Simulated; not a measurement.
# C4H5B (SMILES B1C=CC=C1): what the fields show

```xyz
10

C    -0.4535   -0.5569   -1.0075
C    -1.5211   -1.2129   -0.4829
C    -2.6229   -1.4173   -1.5215
C    -2.2779   -0.8950   -2.7272
B    -0.8234   -0.2746   -2.5314
H    -0.1450    0.2888   -3.3619
H     0.4486   -0.3073   -0.4329
H    -1.6307   -1.5742    0.5529
H    -3.5643   -1.9330   -1.2700
H    -2.9257   -0.9325   -3.6133
```

Geometry: BLYP-D3(BJ)/def2-SVP.

These are results of isolated molecule in a Gaussian basis; Kohn-Sham density functional theory, functional PBE0, not measurements.

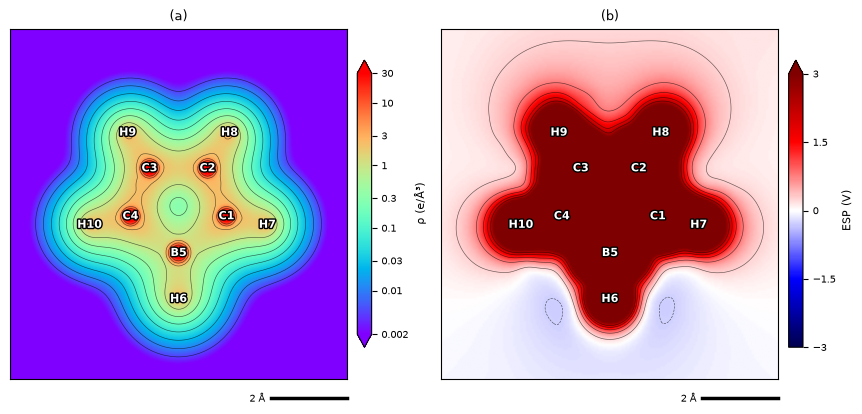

Figure 1. (a) total electron density; (b) electrostatic potential on the molecular plane.

Question: What does the map show?

Answer: The section cuts through C, B and H sites. C–C (1.36 Å): the density is about 2.3 e/Å³ at the midpoint. C–B (1.59 Å): ρ is about 1.4 e/Å³ halfway. C–H (1.10 Å): the density is about 2 e/Å³ at the midpoint. C–C (1.53 Å): ρ at the midpoint is about 1.7 e/Å³. B–H (1.21 Å): ρ is about 1.2 e/Å³ halfway. In this plane, outside the dense part of the molecule, the potential is most negative (−0.3 V) near H6.

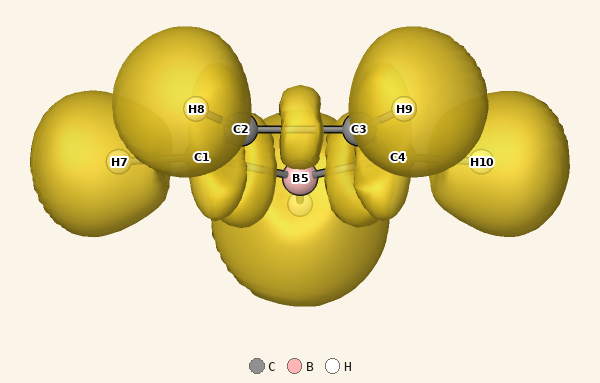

Figure 2. Isosurface of the ELF at 0.8 (yellow), seen from one side. Only the valence region is drawn (cores and ρ < 0.01 e/Å³ removed).

Question: Where are the electrons localised?

Answer: At this value the surface marks out two regions between bonded B–C atoms (shared pairs), three regions between bonded C–C atoms (shared pairs) and five regions around hydrogen nuclei.


C–C (1.36 Å): the ELF peaks at about 0.95 between the atoms: localised, covalent bonding. C–B (1.59 Å): the ELF peaks at about 1 between the atoms (a covalent bond).

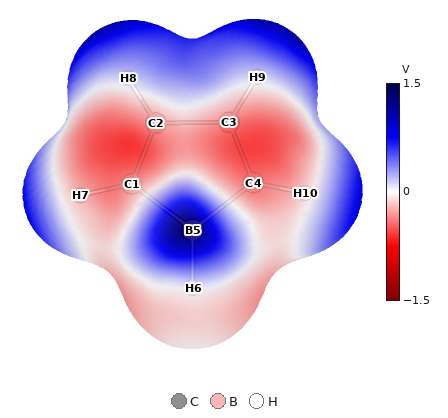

Figure 3. The electrostatic potential painted on the density surface at 0.002 e/bohr³, seen across its widest extent; red is negative and blue positive.

Question: Describe the electrostatic potential map.

Answer: The most negative region (about −0.6 V) lies over the π face of C1, C2, C3 and C4, the most positive (about +1.3 V) over B5.

Run time: the run behind this (10 atoms in its input) took 12 s of wall time on 2 threads of Intel Xeon at 2.5 GHz (Skylake/Cascade Lake). Launch command: `dft run input.yaml --threads 2 --pin off --max-ram 4350MiB --events-out events.jsonl --progress --plain --runs-dir runs`. The host was shared, so the time is rough. The program was a development build.
